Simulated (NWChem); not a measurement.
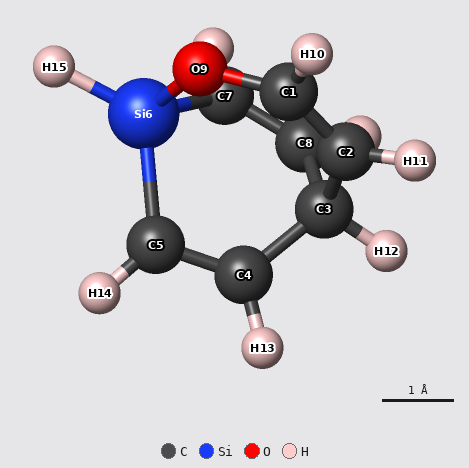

**Figure 1.** The input geometry (ball-and-stick view, seen at a tilt; atoms are numbered from 1 in the order of the input). Bond lengths as drawn: C–C 1.33 to 1.52 Å, C–H 1.08 to 1.09 Å, C–O 1.35 Å, C–Si 1.88 Å, H–Si 1.45 Å and O–Si 1.65 Å.

**Single-point calculation of C₇H₈OSi**

C₇H₈OSi, SMILES C1=C[C@H]2C=C[Si@H](C=C2)O1, computed with HF/LANL2DZ, RHF, core potentials lanl2dz ecp (NWChem 7.3.0).

The geometry comes from this level: GFN2-xTB.

Input:
```
START mymol
memory total 2900 mb
charge 0

GEOMETRY units angstrom noautoz
  C    -0.712480   -1.787710    0.000000
  C    -1.463190   -0.692980    0.000000
  C    -0.974110    0.746540    0.000000
  C    -0.182880    0.993460    1.262520
  C     1.043590    0.513140    1.431360
  Si    1.636060   -0.553320    0.000000
  C     1.043590    0.513140   -1.431360
  C    -0.182880    0.993460   -1.262520
  O     0.632490   -1.869280    0.000000
  H    -1.174010   -2.769640    0.000000
  H    -2.533590   -0.830010    0.000000
  H    -1.852770    1.397450    0.000000
  H    -0.688340    1.569390    2.028920
  H     1.581610    0.700160    2.348370
  H     2.933610   -1.193370    0.000000
  H     1.581610    0.700160   -2.348370
  H    -0.688340    1.569390   -2.028920
END

BASIS spherical
  C library "lanl2dz ecp"
  Si library "lanl2dz ecp"
  O library "lanl2dz ecp"
  H library "lanl2dz ecp"
END

ECP
  Si library "lanl2dz ecp"
END

DFT
  xc hfexch
  convergence density 1e-07
  smear 0.001
  noprint "final vectors analysis"
END

TASK dft energy
```

Machine: 1 thread of AMD EPYC (Zen 3), 192 GiB of memory available, shared host.

Launched with:
```bash
nwchem mymol.nw > mymol.out
```

Output:
```
Northwest Computational Chemistry Package (NWChem) 7.3.0
             --------------------------------------------------------

           Job information
           ---------------

    nwchem branch   = 7.3.0
    use scalapack   = T
    input           = mymol.nw
    prefix          = mymol.
    data base       = ./mymol.db
    status          = startup
    nproc           =        1

           Memory information
           ------------------

    heap     =     95027196 doubles =      725.0 Mbytes
    stack    =     95027201 doubles =      725.0 Mbytes
    global   =    190054400 doubles =     1450.0 Mbytes (distinct from heap & stack)
    total    =    380108797 doubles =     2900.0 Mbytes
    verify   = yes
    hardfail = no

           Directory information
           ---------------------

  0 permanent = .
  0 scratch   = .

                                NWChem Input Module
                                -------------------

 Scaling coordinates for geometry "geometry" by  1.889725989
 (inverse scale =  0.529177249)

 CS  symmetry detected

                             Geometry "geometry" -> ""
                             -------------------------

 Output coordinates in angstroms (scale by  1.889725989 to convert to a.u.)

  No.       Tag          Charge          X              Y              Z
 ---- ---------------- ---------- -------------- -------------- --------------
    1 C                    6.0000    -1.86679298    -0.00366339     0.00000000
    2 C                    6.0000    -1.32403602     1.20770533     0.00000000
    3 C                    6.0000     0.15933893     1.54089571     0.00000000
    4 C                    6.0000     0.78257240     0.99445775     1.26252000
    5 C                    6.0000     1.01215822    -0.30254892     1.43136000
    6 Si                  14.0000     0.41102183    -1.36414803     0.00000000
    7 C                    6.0000     1.01215822    -0.30254892    -1.43136000
    8 C                    6.0000     0.78257240     0.99445775    -1.26252000
    9 O                    8.0000    -1.23516026    -1.19388944     0.00000000
   10 H                    1.0000    -2.94533073    -0.12178528     0.00000000
   11 H                    1.0000    -1.99905080     2.04966045     0.00000000
   12 H                    1.0000     0.25666258     2.63004920     0.00000000
   13 H                    1.0000     1.01049217     1.72605721     2.02892000
   14 H                    1.0000     1.45225923    -0.66414690     2.34837000
   15 H                    1.0000     0.54136555    -2.80508888     0.00000000
   16 H                    1.0000     1.45225923    -0.66414690    -2.34837000
   17 H                    1.0000     1.01049217     1.72605721    -2.02892000

      Atomic Mass
      -----------

      C                 12.000000
      Si                27.976930
      O                 15.994910
      H                  1.007825

 Effective nuclear repulsion energy (a.u.)     520.8927772631

            Nuclear Dipole moment (a.u.)
            ----------------------------
        X                 Y               Z
 ---------------- ---------------- ----------------
    -0.0000000000     0.0000000000    -0.0000000000

      Symmetry information
      --------------------

 Group name             Cs
 Group number              2
 Group order               2
 No. of unique centers    13

      Symmetry unique atoms

     1    2    3    4    5    6    9   10   11   12   13   14   15

            XYZ format geometry
            -------------------
    17
 geometry
 C                    -1.86679298    -0.00366339     0.00000000
 C                    -1.32403602     1.20770533     0.00000000
 C                     0.15933893     1.54089571     0.00000000
 C                     0.78257240     0.99445775     1.26252000
 C                     1.01215822    -0.30254892     1.43136000
 Si                    0.41102183    -1.36414803     0.00000000
 C                     1.01215822    -0.30254892    -1.43136000
 C                     0.78257240     0.99445775    -1.26252000
 O                    -1.23516026    -1.19388944     0.00000000
 H                    -2.94533073    -0.12178528     0.00000000
 H                    -1.99905080     2.04966045     0.00000000
 H                     0.25666258     2.63004920     0.00000000
 H                     1.01049217     1.72605721     2.02892000
 H                     1.45225923    -0.66414690     2.34837000
 H                     0.54136555    -2.80508888     0.00000000
 H                     1.45225923    -0.66414690    -2.34837000
 H                     1.01049217     1.72605721    -2.02892000

 ==============================================================================
                                internuclear distances
 ------------------------------------------------------------------------------
       center one      |      center two      | atomic units |  angstroms
 ------------------------------------------------------------------------------
    2 C                |   1 C                |     2.50843  |     1.32740
    3 C                |   2 C                |     2.87302  |     1.52033
    4 C                |   3 C                |     2.85403  |     1.51029
    5 C                |   4 C                |     2.50946  |     1.32795
    6 Si               |   5 C                |     3.55407  |     1.88073
    7 C                |   6 Si               |     3.55407  |     1.88073
    8 C                |   3 C                |     2.85403  |     1.51029
    8 C                |   7 C                |     2.50946  |     1.32795
    9 O                |   1 C                |     2.54629  |     1.34744
    9 O                |   6 Si               |     3.12743  |     1.65496
   10 H                |   1 C                |     2.05033  |     1.08499
   11 H                |   2 C                |     2.03927  |     1.07914
   12 H                |   3 C                |     2.06640  |     1.09349
   13 H                |   4 C                |     2.04803  |     1.08377
   14 H                |   5 C                |     2.03998  |     1.07951
   15 H                |   6 Si               |     2.73410  |     1.44682
   16 H                |   7 C                |     2.03998  |     1.07951
   17 H                |   8 C                |     2.04803  |     1.08377
 ------------------------------------------------------------------------------
                         number of included internuclear distances:         18
 ==============================================================================

 ==============================================================================
                                 internuclear angles
 ------------------------------------------------------------------------------
        center 1       |       center 2       |       center 3       |  degrees
 ------------------------------------------------------------------------------
    2 C                |   1 C                |   9 O                |   127.91
    2 C                |   1 C                |  10 H                |   120.39
    9 O                |   1 C                |  10 H                |   111.70
    1 C                |   2 C                |   3 C                |   126.79
    1 C                |   2 C                |  11 H                |   117.15
    3 C                |   2 C                |  11 H                |   116.06
    2 C                |   3 C                |   4 C                |   108.86
    2 C                |   3 C                |   8 C                |   108.86
    2 C                |   3 C                |  12 H                |   107.77
    4 C                |   3 C                |   8 C                |   113.43
    4 C                |   3 C                |  12 H                |   108.88
    8 C                |   3 C                |  12 H                |   108.88
    3 C                |   4 C                |   5 C                |   122.07
    3 C                |   4 C                |  13 H                |   115.70
    5 C                |   4 C                |  13 H                |   122.21
    4 C                |   5 C                |   6 Si               |   113.53
    4 C                |   5 C                |  14 H                |   120.37
    6 Si               |   5 C                |  14 H                |   126.00
    5 C                |   6 Si               |   7 C                |    99.12
    5 C                |   6 Si               |   9 O                |   105.06
    5 C                |   6 Si               |  15 H                |   122.23
    7 C                |   6 Si               |   9 O                |   105.06
    7 C                |   6 Si               |  15 H                |   122.23
    9 O                |   6 Si               |  15 H                |   101.07
    6 Si               |   7 C                |   8 C                |   113.53
    6 Si               |   7 C                |  16 H                |   126.00
    8 C                |   7 C                |  16 H                |   120.37
    3 C                |   8 C                |   7 C                |   122.07
    3 C                |   8 C                |  17 H                |   115.70
    7 C                |   8 C                |  17 H                |   122.21
    1 C                |   9 O                |   6 Si               |   123.86
 ------------------------------------------------------------------------------
                            number of included internuclear angles:         31
 ==============================================================================

                      Basis "ao basis" -> "" (spherical)
                      -----
  [basis functions not shown]

 Summary of "ao basis" -> "" (spherical)
 ------------------------------------------------------------------------------
       Tag                 Description            Shells   Functions and Types
 ---------------- ------------------------------  ------  ---------------------
 C                        lanl2dz ecp                5        9   3s2p
 Si                       lanl2dz ecp                4        8   2s2p
 O                        lanl2dz ecp                5        9   3s2p
 H                        lanl2dz ecp                2        2   2s

                 ECP       "ecp basis" -> "" (cartesian)
                -----
  [basis functions not shown]

                                 NWChem DFT Module
                                 -----------------

 Summary of "ao basis" -> "ao basis" (spherical)
 ------------------------------------------------------------------------------
       Tag                 Description            Shells   Functions and Types
 ---------------- ------------------------------  ------  ---------------------
 C                        lanl2dz ecp                5        9   3s2p
 Si                       lanl2dz ecp                4        8   2s2p
 O                        lanl2dz ecp                5        9   3s2p
 H                        lanl2dz ecp                2        2   2s

      Symmetry analysis of basis
      --------------------------

        a'         64
        a"         32

  Caching 1-el integrals

            General Information
            -------------------
          SCF calculation type: DFT
          Wavefunction type:  closed shell.
          No. of atoms     :    17
          No. of electrons :    62
           Alpha electrons :    31
            Beta electrons :    31
          Charge           :     0
          Spin multiplicity:     1
          Use of symmetry is: on ; symmetry adaption is: on
          Maximum number of iterations:  50
          AO basis - number of functions:    96
                     number of shells:    60
          Convergence on energy requested:  1.00D-06
          Convergence on density requested:  1.00D-07
          Convergence on gradient requested:  5.00D-04

              XC Information
              --------------
                     Hartree-Fock (Exact) Exchange  1.000

          Convergence Information
          -----------------------
          Convergence aids based upon iterative change in
          total energy or number of iterations.
          Levelshifting, if invoked, occurs when the
          HOMO/LUMO gap drops below (HL_TOL):  1.00D-02
          DIIS, if invoked, will attempt to extrapolate
          using up to (NFOCK): 10 stored Fock matrices.

                    Damping( 0%)  Levelshifting(0.5)       DIIS
                  --------------- ------------------- ---------------
          dE  on:    start            ASAP                start
          dE off:    2 iters         50 iters            50 iters

          Smearing applied:  0.10D-02 (hartree)

      Screening Tolerance Information
      -------------------------------
          Density screening/tol_rho:  1.00D-10
          AO Gaussian exp screening on grid/accAOfunc:  14
          CD Gaussian exp screening on grid/accCDfunc:  20
          XC Gaussian exp screening on grid/accXCfunc:  20
          Schwarz screening/accCoul:  1.00D-08

      Superposition of Atomic Density Guess
      -------------------------------------

 Sum of atomic energies:        -346.71502920

      Non-variational initial energy
      ------------------------------

 Total energy =    -351.704409
 1-e energy   =   -1241.172672
 2-e energy   =     499.047941
 HOMO         =      -0.241758
 LUMO         =      -0.037937

      Symmetry analysis of molecular orbitals - initial
      -------------------------------------------------

  Numbering of irreducible representations:

     1 a'          2 a"

  Orbital symmetries:

     1 a'          2 a'          3 a"          4 a'          5 a'
     6 a"          7 a'          8 a'          9 a'         10 a'
    11 a"         12 a'         13 a'         14 a'         15 a"
    16 a'         17 a'         18 a'         19 a'         20 a"
    21 a"         22 a'         23 a'         24 a"         25 a'
    26 a'         27 a'         28 a"         29 a'         30 a"
    31 a"         32 a'         33 a"         34 a"         35 a'
    36 a"         37 a'         38 a'         39 a'         40 a'
    41 a'

   Time after variat. SCF:      0.8
   Time prior to 1st pass:      0.8
 sigma=  0.10D-02 eFermi= -0.06122 T*S=  0.00E+00 nel(1)=   62.00 nel(

           Memory utilization after 1st SCF pass:
           Heap Space remaining (MW):       95.00            95002924
          Stack Space remaining (MW):       95.03            95026084

   convergence    iter        energy       DeltaE   RMS-Dens  Diis-err    time
 ---------------- ----- ----------------- --------- --------- ---------  ------
 d= 0,ls=0.0,diis     1   -348.0982057947 -7.39D+02  9.36D-03  5.51D-01     2.2
 sigma=  0.10D-02 eFermi= -0.07410 T*S=  0.00E+00 nel(1)=   62.00 nel(
 d= 0,ls=0.0,diis     2   -348.1841631923 -8.60D-02  3.12D-03  1.04D-01     3.5
 sigma=  0.10D-02 eFermi= -0.07249 T*S=  0.00E+00 nel(1)=   62.00 nel(
 d= 0,ls=0.0,diis     3   -348.1962029715 -1.20D-02  1.37D-03  1.52D-02     4.8
 sigma=  0.10D-02 eFermi= -0.07130 T*S=  0.00E+00 nel(1)=   62.00 nel(
 d= 0,ls=0.0,diis     4   -348.1983163355 -2.11D-03  3.20D-04  6.08D-04     6.2
 sigma=  0.10D-02 eFermi= -0.07158 T*S=  0.00E+00 nel(1)=   62.00 nel(
 d= 0,ls=0.0,diis     5   -348.1984189018 -1.03D-04  1.19D-04  4.19D-05     7.6
 sigma=  0.10D-02 eFermi= -0.07157 T*S=  0.00E+00 nel(1)=   62.00 nel(
  Resetting Diis
 d= 0,ls=0.0,diis     6   -348.1984301966 -1.13D-05  3.09D-05  2.87D-06     8.9
 sigma=  0.10D-02 eFermi= -0.07156 T*S=  0.00E+00 nel(1)=   62.00 nel(
 d= 0,ls=0.0,diis     7   -348.1984310318 -8.35D-07  1.09D-05  4.07D-07    10.3
 sigma=  0.10D-02 eFermi= -0.07156 T*S=  0.00E+00 nel(1)=   62.00 nel(
 d= 0,ls=0.0,diis     8   -348.1984311504 -1.19D-07  4.52D-06  1.40D-07    11.6
 sigma=  0.10D-02 eFermi= -0.07156 T*S=  0.00E+00 nel(1)=   62.00 nel(
 d= 0,ls=0.0,diis     9   -348.1984311811 -3.07D-08  4.83D-06  2.98D-08    12.9
 sigma=  0.10D-02 eFermi= -0.07156 T*S=  0.00E+00 nel(1)=   62.00 nel(
 d= 0,ls=0.0,diis    10   -348.1984311971 -1.60D-08  9.25D-07  2.61D-09    14.3
 sigma=  0.10D-02 eFermi= -0.07156 T*S=  0.00E+00 nel(1)=   62.00 nel(
 d= 0,ls=0.0,diis    11   -348.1984311979 -8.24D-10  7.06D-07  4.16D-10    15.6
 sigma=  0.10D-02 eFermi= -0.07156 T*S=  0.00E+00 nel(1)=   62.00 nel(
 d= 0,ls=0.0,diis    12   -348.1984311982 -2.40D-10  1.32D-07  6.85D-11    17.0
 sigma=  0.10D-02 eFermi= -0.07156 T*S=  0.00E+00 nel(1)=   62.00 nel(
 d= 0,ls=0.0,diis    13   -348.1984311982 -1.40D-11  7.05D-08  4.94D-12    18.3

         Total DFT energy =     -348.198431198190
      One electron energy =    -1246.977791942084
           Coulomb energy =      556.817422184157
    Exchange-Corr. energy =      -48.458382921437
 Nuclear repulsion energy =      390.420321481174

 Numeric. integr. density =        0.000000000000

     Total iterative time =     17.5s

                  Occupations of the irreducible representations
                  ----------------------------------------------

                     irrep           alpha         beta
                     --------     --------     --------
                     a'               21.0         21.0
                     a"               10.0         10.0

 center of mass
 --------------
 x =  -0.01078327 y =  -0.05290968 z =  -0.00000000

 moments of inertia (a.u.)
 ------------------
         998.344468825684           0.000000000000           0.000000000000
           0.000000000000         920.801228568497           0.000000000000
           0.000000000000           0.000000000000        1156.084934792163

     Multipole analysis of the density
     ---------------------------------

     L   x y z        total         alpha         beta         nuclear
     -   - - -        -----         -----         ----         -------
     0   0 0 0      0.000000    -31.000000    -31.000000     62.000000

     1   1 0 0      0.480917      4.124052      4.124052     -7.767186
     1   0 1 0      0.660561    -12.559050    -12.559050     25.778660
     1   0 0 1      0.000000      0.000000      0.000000     -0.000000

     2   2 0 0    -45.569852   -171.687628   -171.687628    297.805404
     2   1 1 0     -2.809060     -8.752832     -8.752832     14.696605
     2   1 0 1      0.000000      0.000000      0.000000     -0.000000
     2   0 2 0    -41.748142   -164.881279   -164.881279    288.014417
     2   0 1 1      0.000000      0.000000      0.000000      0.000000
     2   0 0 2    -44.307120   -134.598687   -134.598687    224.890255

 Task  times  cpu:       18.3s     wall:       18.3s
 Total times  cpu:       18.4s     wall:       18.4s
```

Key numbers:

- outcome: converged
- total energy: −348.198431 hartree
- basis functions: 96
- dipole moment: 2.08 D
- wall time: 19 s
- peak memory: 0.1 GiB

Notes:

Settings chosen away from the usual ones: density_conv set to 1e-07; smear set to 0.001.
